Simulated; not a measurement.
Geometry relaxation, with input and output: ScCuO$_{2}$ (part 1 of 2)

ScCuO$_{2}$ (4 atoms in the cell), computed with DFT PBEsol, scalar-relativistic, plane waves, PAW, no spin polarisation.

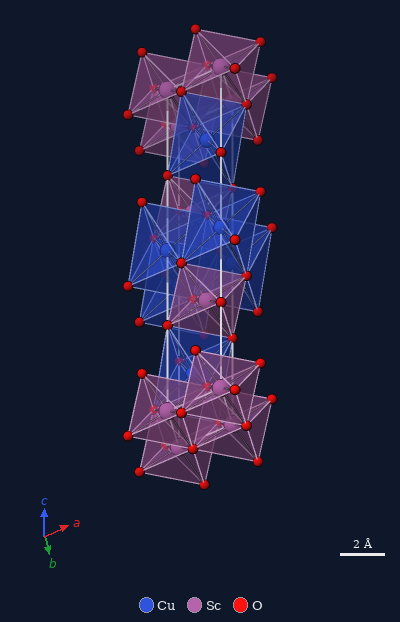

The input geometry (polyhedral view of the cell 3 times as large as that of the calculation, set on its symmetry axes, seen at an oblique angle; polyhedra are completed across the faces of the cell). An atom can appear more than once, as a periodic image.

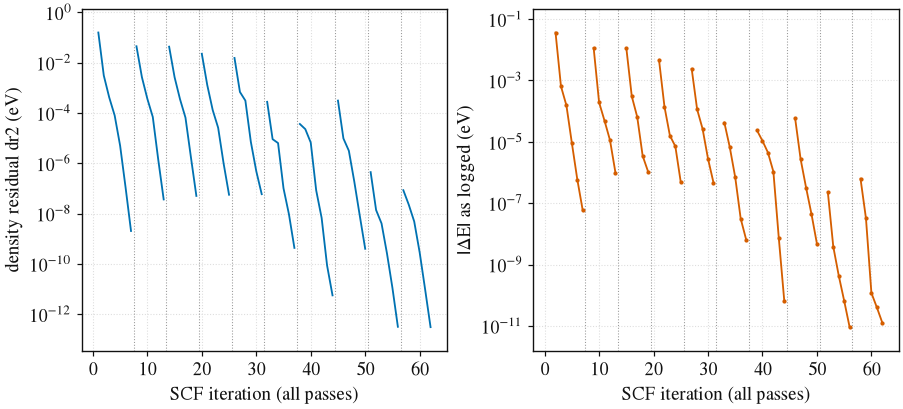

Convergence of the self-consistent field: density residual dr2 and size of the energy change against the SCF iteration. The dotted lines part the SCF passes of the relaxation: geometry steps, rejected trials and re-solves on a re-selected basis. The 10 passes take 6 to 7 iterations each, 62 in all.

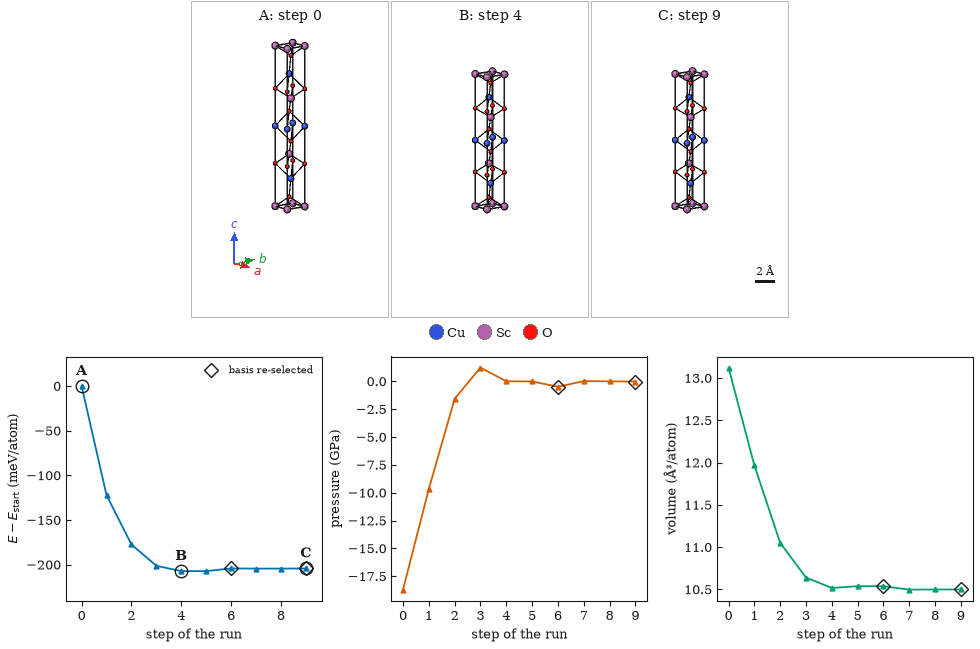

Frames of the relaxation (ball-and-stick view of the cell 3 times as large as that of the calculation, set on its symmetry axes, seen slightly off an axis) above the curves, on which the letters mark them (the first geometry is step 0 here and step 1 in the log).

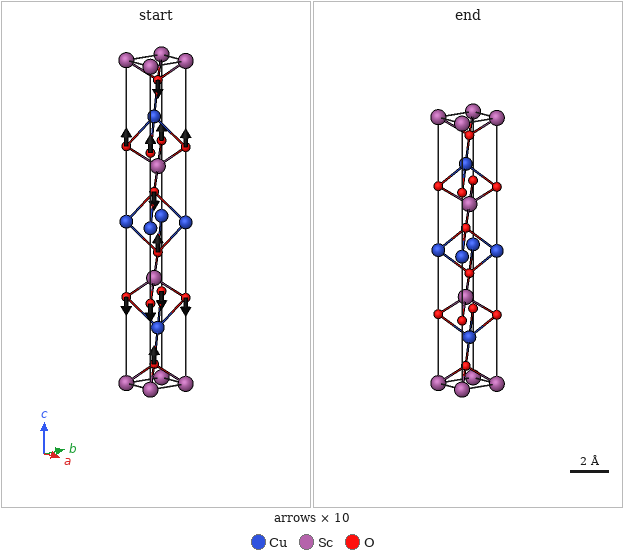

Before (left) and after (right) the relaxation, at one scale (ball-and-stick view of the cell 3 times as large as that of the calculation, set on its symmetry axes, seen slightly off an axis). The black arrows give the displacements (without the part carried along by the change of the cell), magnified 10 times. The largest moves relative to the cell, 0.10 Å, are those of O3 and O4. Cu and Sc stay in place. The volume changes by −20.0 %, with a = b 3.220 → 3.174 Å (−1.4 %), c 17.536 → 14.442 Å (−17.6 %). Among the contacts that change: Cu1–O3 2.556 → 2.270 Å, Sc2–O3 2.196 → 2.121 Å. Among the angles that change: O3–Cu1–O3 78.1° → 88.7°, O3–Cu1–O4 101.9° → 91.3°, Cu1–O4–Cu1 78.1° → 88.7°. The space group stays R-3m (No. 166). After 7 geometry steps the energy has fallen by 204 meV per atom. The largest force component goes from 0.8 to 0.0013 eV/Å. The pressure goes from −18.69 to −0.02 GPa. 1 further SCF at an unchanged geometry re-selected the plane-wave basis for the new cell. The energy change given includes the shifts at the re-selections in mid-walk, which come without any move. A last SCF at the same geometry on a re-selected plane-wave basis shifts the energy by +0.2 meV per atom. (Atoms are counted from 1 in the order of the input.)

These pictures come from the run below.

### Input file
```yaml
crystal:
  lattice:
    - [1.6101215565, 0.929604114, 5.8453556688]
    - [-1.6101215565, 0.929604114, 5.8453556688]
    - [0.0, -1.8592082281, 5.8453556688]
  atoms:
    - { symbol: Cu, position: [0.5, 0.5, 0.5] }
    - { symbol: Sc, position: [0.0, 0.0, 0.0] }
    - { symbol: O, position: [0.2667, 0.2667, 0.2667] }
    - { symbol: O, position: [0.7333, 0.7333, 0.7333] }
basis:
  ecutwfc: 420
  ecutrho_ratio: 4
kpoints:
  mp_grid: { grid: [12, 12, 12] }
hamiltonian:
  xc: pbesol
scf:
  occupations: { method: gaussian, width: 0.05 }
output:
  forces: true
  stress: true
  eigenvalues: true
relax:
  f_tol: 0.01
  max_steps: 60
  cell: { stress_tol: 0.04 }
```

Launched with:
```bash
dft run input.yaml --threads 4 --pin off --max-ram 8192MiB --backend cpu --events-out ev --progress --plain --runs-dir out
```

### Log
```
basis.fft_grid_basis auto: the FFT boxes are laid along the combinations [[1, 0, -1], [0, 1, -1], [0, 0, 1]] of the cell's own vectors, 3.220, 3.220 and 6.134 Å long. The dense box has 24×24×45 points. Along the cell's own vectors, as sized, it would have 45×45×45, 3.52 times as many. Of the 12 symmetry operations that the crystal satisfies within crystal.symmetry.tolerance (time reversal apart; of a slab, those that keep its plane) the dense box along the cell's own vectors carries 12, and the one as laid loses 8 of those. basis.fft_grid_basis: typed keeps the cell's own vectors: state it where this run's energies or levels are differenced outside the engine with another run's, or held beside a run that keeps those vectors.
Engine: dft, aarch64-unknown-linux-gnu
Pseudopotentials: kind: paw
Pseudopotential: Cu, paw, valence charge 19, recommended cutoff 420 eV (normal), Cu.paw
Pseudopotential: Sc, paw, valence charge 11, recommended cutoff 420 eV (normal), Sc.paw
Pseudopotential: O, paw, valence charge 6, recommended cutoff 420 eV (normal), O.paw
Functional definition: PBEsol
  exchange = pbesol_x
  correlation = pbesol_c
Crystal: 4 atoms, lattice volume = 52.495 Å³
Basis set: ecut = 420 eV, 1039 PW (Γ), FFT grids on a1−a3, a2−a3, a3, exchange–correlation on 48×48×90 points (8 copies of the dense FFT grid, shifted against one another)
Bands: 26, of which v1, the nominal top of the filled ones, is band 21 counted from 1 (20 counted from 0)
Symmetry: 12 space group operations
Space group: R-3m (ITA 166), of the structure as read, at distance tolerance 3.7e-5 Å
k-points: 189 of 1728
Non-local potential: Cu, projectors of the file, l = 0: 3, l = 1: 2, l = 2: 3, l = 3: 1
Non-local potential: Sc, projectors of the file, l = 0: 3, l = 1: 2, l = 2: 3, l = 3: 1
Non-local potential: O, projectors of the file, l = 0: 2, l = 1: 2, l = 2: 1
PAW form: soft (Blöchl's): semilocal exchange-correlation on the pseudo side does not see the compensation charge
PAW frozen core: Cu, regenerated for the run's functional, and the local potential with it (the file was generated under x = pbe(κ = 0.804, μ = 0.2195149727645171), c = pbe(β = 0.06672455060314922))
PAW frozen core: Sc, regenerated for the run's functional, and the local potential with it (the file was generated under x = pbe(κ = 0.804, μ = 0.2195149727645171), c = pbe(β = 0.06672455060314922))
PAW frozen core: O, regenerated for the run's functional, and the local potential with it (the file was generated under x = pbe(κ = 0.804, μ = 0.2195149727645171), c = pbe(β = 0.06672455060314922))
PAW one-centre angular grid: Cu, 590 points (default); XC on 64 Gauss nodes
PAW one-centre angular grid: Sc, 590 points (default); XC on 64 Gauss nodes
PAW one-centre angular grid: O, 110 points (default); XC on 64 Gauss nodes
Initial density: superposition of atomic densities (neutral atoms: chi_scale 0, normalization atom), corrected by the library's trained network
Initial wavefunctions: pseudopotential atomic-orbital guess
Functional: x = pbesol(κ = 0.804, μ = 0.12345679012345678), c = pbesol(β = 0.046)
SCF iter   1: F=—  HF=-9824.503276 eV  |F-HF|=—  |Δ(HF+E_count)|=         —  Δρ=1.77e-2  dr2=1.57e-1  ethr=1.77e-3  ⟨swp⟩=3.9  Hψ=16988  notcnv=0
preconditioner: auto → none  [insulator: Δε(μ)=0.279 eV  Ē_g=12.316 eV  σ=0.050 eV  W_gap=1.00  n_scr=16 (ndim 8)  ℏωp=29.0 eV  f_vac=0.000  D(μ)=0.00/eV (n_scr^D=0)  ε∞_Penn≈6.5]
SCF iter   2: F=—  HF=-9824.466810 eV  |F-HF|=—  |Δ(HF+E_count)|=   3.65e-2  Δρ=2.67e-3  dr2=3.08e-3  ethr=3.75e-4  ⟨swp⟩=2.0  Hψ=8915  notcnv=0  defer=187
SCF iter   3: F=—  HF=-9824.466166 eV  |F-HF|=—  |Δ(HF+E_count)|=   6.44e-4  Δρ=1.35e-3  dr2=4.13e-4  ethr=7.32e-6  ⟨swp⟩=2.0  Hψ=7100  notcnv=0  defer=187
SCF iter   4: F=—  HF=-9824.466013 eV  |F-HF|=—  |Δ(HF+E_count)|=   1.53e-4  Δρ=5.25e-4  dr2=7.92e-5  ethr=9.82e-7  ⟨swp⟩=2.0  Hψ=8690  notcnv=0  defer=187
SCF iter   5: F=—  HF=-9824.466004 eV  |F-HF|=—  |Δ(HF+E_count)|=   9.10e-6  Δρ=1.24e-4  dr2=5.00e-6  ethr=1.89e-7  ⟨swp⟩=2.0  Hψ=6143  notcnv=0  defer=187
SCF iter   6: F=—  HF=-9824.466004 eV  |F-HF|=—  |Δ(HF+E_count)|=   5.90e-7  Δρ=2.25e-5  dr2=1.10e-7  ethr=1.19e-8  ⟨swp⟩=2.1  Hψ=6426  notcnv=0  defer=187
SCF iter   7: F=-9824.466004 eV  HF=-9824.466004 eV  |F-HF|=1.36e-10  |Δ(HF+E_count)|=   5.76e-8  Δρ=3.05e-6  dr2=2.03e-9  ethr=2.38e-10  ⟨swp⟩=7.2  Hψ=17336  notcnv=0
SCF 1 converged in 7 iterations: F = -9824.466004 eV  dr2 = 2.03e-9
  greatest PAW one-centre occupation: 1.000 electrons in one spin orbital (limit 2), on the Cu atom at site 0 (counted from 0), in its partial waves of l = 1
relax step   1: F+E_penalty+E_count = -9824.46600356 eV  Δ(F+E_penalty+E_count) = +0.000e0 eV  max|allowed force component| = 8.014e-1 eV/Å  Δτ_max = 0.0000 Å  P = -18.694 GPa  Ω = 52.495 Å³  (7 SCF iters, dr2 threshold 1.00e-7 eV, accepted)
Crystal: 4 atoms, lattice volume = 47.872 Å³
Basis set: ecut = 420 eV, 949 PW (Γ), FFT grids on a1−a3, a2−a3, a3, exchange–correlation on 48×48×90 points (8 copies of the dense FFT grid, shifted against one another)
Initial density: handed on by an earlier stage of this run
Initial wavefunctions: those handed on with the density
iter 1 solved again at ethr=1.06e-4 eV; its pass at ethr=3.10e-3 eV (dr2=4.45e-2 eV) is discarded
SCF iter   1: F=—  HF=-9824.966213 eV  |F-HF|=—  |Δ(HF+E_count)|=         —  Δρ=7.59e-3  dr2=4.46e-2  ethr=1.06e-4  ⟨swp⟩=1.0  Hψ=24889  notcnv=0
preconditioner: auto → none  [insulator: Δε(μ)=0.389 eV  Ē_g=12.739 eV  σ=0.050 eV  W_gap=1.00  n_scr=16 (ndim 8)  ℏωp=30.4 eV  f_vac=0.000  D(μ)=0.00/eV (n_scr^D=0)  ε∞_Penn≈6.7]
SCF iter   2: F=—  HF=-9824.954714 eV  |F-HF|=—  |Δ(HF+E_count)|=   1.15e-2  Δρ=3.35e-3  dr2=2.64e-3  ethr=1.06e-4  ⟨swp⟩=2.1  Hψ=7987  notcnv=0  defer=1
SCF iter   3: F=—  HF=-9824.954522 eV  |F-HF|=—  |Δ(HF+E_count)|=   1.92e-4  Δρ=1.06e-3  dr2=3.65e-4  ethr=6.30e-6  ⟨swp⟩=2.9  Hψ=8572  notcnv=0  defer=1
SCF iter   4: F=—  HF=-9824.954473 eV  |F-HF|=—  |Δ(HF+E_count)|=   4.84e-5  Δρ=6.02e-4  dr2=6.89e-5  ethr=8.68e-7  ⟨swp⟩=2.0  Hψ=8681  notcnv=0  defer=1
SCF iter   5: F=—  HF=-9824.954485 eV  |F-HF|=—  |Δ(HF+E_count)|=   1.13e-5  Δρ=8.59e-5  dr2=1.39e-6  ethr=1.64e-7  ⟨swp⟩=2.0  Hψ=5858  notcnv=0  defer=1
SCF iter   6: F=-9824.954486 eV  HF=-9824.954486 eV  |F-HF|=9.78e-9  |Δ(HF+E_count)|=   9.91e-7  Δρ=1.01e-5  dr2=3.64e-8  ethr=9.52e-10  ⟨swp⟩=5.2  Hψ=20408  notcnv=0
SCF 2 converged in 6 iterations: F = -9824.954486 eV  dr2 = 3.64e-8
relax step   2: F+E_penalty+E_count = -9824.95448564 eV  Δ(F+E_penalty+E_count) = -4.885e-1 eV  max|allowed force component| = 3.094e-2 eV/Å  Δτ_max = 0.0067 Å  P = -9.647 GPa  Ω = 47.872 Å³  energy of the carried Pulay correction = +1.617e-2 eV  (6 SCF iters, dr2 threshold 4.00e-7 eV, accepted)
Crystal: 4 atoms, lattice volume = 44.206 Å³
Basis set: ecut = 420 eV, 845 PW (Γ), FFT grids on a1−a3, a2−a3, a3, exchange–correlation on 48×48×90 points (8 copies of the dense FFT grid, shifted against one another)
iter 1 solved again at ethr=1.02e-4 eV; its pass at ethr=3.10e-3 eV (dr2=4.27e-2 eV) is discarded
SCF iter   1: F=—  HF=-9825.187112 eV  |F-HF|=—  |Δ(HF+E_count)|=         —  Δρ=8.50e-3  dr2=4.29e-2  ethr=1.02e-4  ⟨swp⟩=1.4  Hψ=29801  notcnv=0
preconditioner: auto → none  [insulator: Δε(μ)=0.604 eV  Ē_g=13.060 eV  σ=0.050 eV  W_gap=1.00  n_scr=16 (ndim 8)  ℏωp=31.6 eV  f_vac=0.000  D(μ)=0.00/eV (n_scr^D=0)  ε∞_Penn≈6.9]
SCF iter   2: F=—  HF=-9825.175706 eV  |F-HF|=—  |Δ(HF+E_count)|=   1.14e-2  Δρ=3.47e-3  dr2=2.63e-3  ethr=1.02e-4  ⟨swp⟩=2.0  Hψ=7937  notcnv=0
SCF iter   3: F=—  HF=-9825.175401 eV  |F-HF|=—  |Δ(HF+E_count)|=   3.05e-4  Δρ=1.17e-3  dr2=3.50e-4  ethr=6.26e-6  ⟨swp⟩=3.0  Hψ=8881  notcnv=0
SCF iter   4: F=—  HF=-9825.175336 eV  |F-HF|=—  |Δ(HF+E_count)|=   6.47e-5  Δρ=6.14e-4  dr2=6.50e-5  ethr=8.33e-7  ⟨swp⟩=2.0  Hψ=8772  notcnv=0
SCF iter   5: F=—  HF=-9825.175340 eV  |F-HF|=—  |Δ(HF+E_count)|=   3.47e-6  Δρ=1.09e-4  dr2=1.73e-6  ethr=1.55e-7  ⟨swp⟩=2.0  Hψ=5859  notcnv=0
SCF iter   6: F=-9825.175341 eV  HF=-9825.175341 eV  |F-HF|=1.87e-8  |Δ(HF+E_count)|=   1.06e-6  Δρ=1.52e-5  dr2=5.02e-8  ethr=9.52e-10  ⟨swp⟩=6.2  Hψ=22131  notcnv=0
SCF 3 converged in 6 iterations: F = -9825.175341 eV  dr2 = 5.02e-8
relax step   3: F+E_penalty+E_count = -9825.17534078 eV  Δ(F+E_penalty+E_count) = -2.209e-1 eV  max|allowed force component| = 2.379e-1 eV/Å  Δτ_max = 0.0463 Å  P = -1.558 GPa  Ω = 44.206 Å³  energy of the carried Pulay correction = +3.009e-2 eV  (6 SCF iters, dr2 threshold 4.00e-7 eV, accepted)
Crystal: 4 atoms, lattice volume = 42.565 Å³
Basis set: ecut = 420 eV, 833 PW (Γ), FFT grids on a1−a3, a2−a3, a3, exchange–correlation on 48×48×90 points (8 copies of the dense FFT grid, shifted against one another)
iter 1 solved again at ethr=5.36e-5 eV; its pass at ethr=3.10e-3 eV (dr2=2.25e-2 eV) is discarded
SCF iter   1: F=—  HF=-9825.275617 eV  |F-HF|=—  |Δ(HF+E_count)|=         —  Δρ=7.49e-3  dr2=2.25e-2  ethr=5.36e-5  ⟨swp⟩=1.9  Hψ=32128  notcnv=0
preconditioner: auto → none  [insulator: Δε(μ)=0.793 eV  Ē_g=13.196 eV  σ=0.050 eV  W_gap=1.00  n_scr=16 (ndim 8)  ℏωp=32.2 eV  f_vac=0.000  D(μ)=0.00/eV (n_scr^D=0)  ε∞_Penn≈7.0]
SCF iter   2: F=—  HF=-9825.270915 eV  |F-HF|=—  |Δ(HF+E_count)|=   4.70e-3  Δρ=2.37e-3  dr2=1.28e-3  ethr=5.36e-5  ⟨swp⟩=2.0  Hψ=7681  notcnv=0
SCF iter   3: F=—  HF=-9825.270775 eV  |F-HF|=—  |Δ(HF+E_count)|=   1.41e-4  Δρ=8.50e-4  dr2=1.30e-4  ethr=3.04e-6  ⟨swp⟩=2.3  Hψ=7784  notcnv=0
SCF iter   4: F=—  HF=-9825.270790 eV  |F-HF|=—  |Δ(HF+E_count)|=   1.59e-5  Δρ=3.33e-4  dr2=2.57e-5  ethr=3.10e-7  ⟨swp⟩=2.0  Hψ=8564  notcnv=0
SCF iter   5: F=—  HF=-9825.270783 eV  |F-HF|=—  |Δ(HF+E_count)|=   7.12e-6  Δρ=8.17e-5  dr2=9.89e-7  ethr=6.11e-8  ⟨swp⟩=2.0  Hψ=8739  notcnv=0
SCF iter   6: F=-9825.270784 eV  HF=-9825.270784 eV  |F-HF|=9.09e-9  |Δ(HF+E_count)|=   4.76e-7  Δρ=1.48e-5  dr2=5.60e-8  ethr=9.52e-10  ⟨swp⟩=7.0  Hψ=25186  notcnv=0
SCF 4 converged in 6 iterations: F = -9825.270784 eV  dr2 = 5.60e-8
relax step   4: F+E_penalty+E_count = -9825.27078381 eV  Δ(F+E_penalty+E_count) = -9.544e-2 eV  max|allowed force component| = 2.609e-1 eV/Å  Δτ_max = 0.0419 Å  P = +1.237 GPa  Ω = 42.565 Å³  energy of the carried Pulay correction = +3.668e-2 eV  (6 SCF iters, dr2 threshold 4.00e-7 eV, accepted)
Crystal: 4 atoms, lattice volume = 42.071 Å³
Basis set: ecut = 420 eV, 827 PW (Γ), FFT grids on a1−a3, a2−a3, a3, exchange–correlation on 48×48×90 points (8 copies of the dense FFT grid, shifted against one another)
iter 1 solved again at ethr=3.64e-5 eV; its pass at ethr=3.10e-3 eV (dr2=1.53e-2 eV) is discarded
SCF iter   1: F=—  HF=-9825.297098 eV  |F-HF|=—  |Δ(HF+E_count)|=         —  Δρ=7.09e-3  dr2=1.53e-2  ethr=3.64e-5  ⟨swp⟩=2.0  Hψ=33297  notcnv=0
preconditioner: auto → none  [insulator: Δε(μ)=0.944 eV  Ē_g=13.180 eV  σ=0.050 eV  W_gap=1.00  n_scr=16 (ndim 8)  ℏωp=32.4 eV  f_vac=0.000  D(μ)=0.00/eV (n_scr^D=0)  ε∞_Penn≈7.0]
SCF iter   2: F=—  HF=-9825.294693 eV  |F-HF|=—  |Δ(HF+E_count)|=   2.40e-3  Δρ=1.81e-3  dr2=6.80e-4  ethr=3.64e-5  ⟨swp⟩=2.0  Hψ=6207  notcnv=0
SCF iter   3: F=—  HF=-9825.294580 eV  |F-HF|=—  |Δ(HF+E_count)|=   1.14e-4  Δρ=1.20e-3  dr2=3.08e-4  ethr=1.62e-6  ⟨swp⟩=2.6  Hψ=9865  notcnv=0
SCF iter   4: F=—  HF=-9825.294553 eV  |F-HF|=—  |Δ(HF+E_count)|=   2.65e-5  Δρ=2.26e-4  dr2=7.13e-6  ethr=7.33e-7  ⟨swp⟩=2.6  Hψ=7935  notcnv=0
SCF iter   5: F=—  HF=-9825.294556 eV  |F-HF|=—  |Δ(HF+E_count)|=   2.79e-6  Δρ=6.11e-5  dr2=4.84e-7  ethr=1.70e-8  ⟨swp⟩=2.1  Hψ=7925  notcnv=0
SCF iter   6: F=-9825.294556 eV  HF=-9825.294556 eV  |F-HF|=3.43e-8  |Δ(HF+E_count)|=   4.70e-7  Δρ=1.53e-5  dr2=5.90e-8  ethr=9.52e-10  ⟨swp⟩=7.0  Hψ=24115  notcnv=0
SCF 5 converged in 6 iterations: F = -9825.294556 eV  dr2 = 5.90e-8
relax step   5: F+E_penalty+E_count = -9825.29455646 eV  Δ(F+E_penalty+E_count) = -2.377e-2 eV  max|allowed force component| = 3.024e-2 eV/Å  Δτ_max = 0.0484 Å  P = +0.008 GPa  Ω = 42.071 Å³  energy of the carried Pulay correction = +3.870e-2 eV  (6 SCF iters, dr2 threshold 4.00e-7 eV, accepted)
Crystal: 4 atoms, lattice volume = 42.154 Å³
iter 1 solved again at ethr=6.50e-7 eV; its pass at ethr=3.10e-3 eV (dr2=2.73e-4 eV) is discarded
```

Time and hardware: a run of the PBEsol cell relaxation behind this (4 atoms in its input) took 27 s of wall time on 4 threads of Arm Neoverse V2, with a peak memory of 0.55 GiB. The host was shared, and the program was a development build.
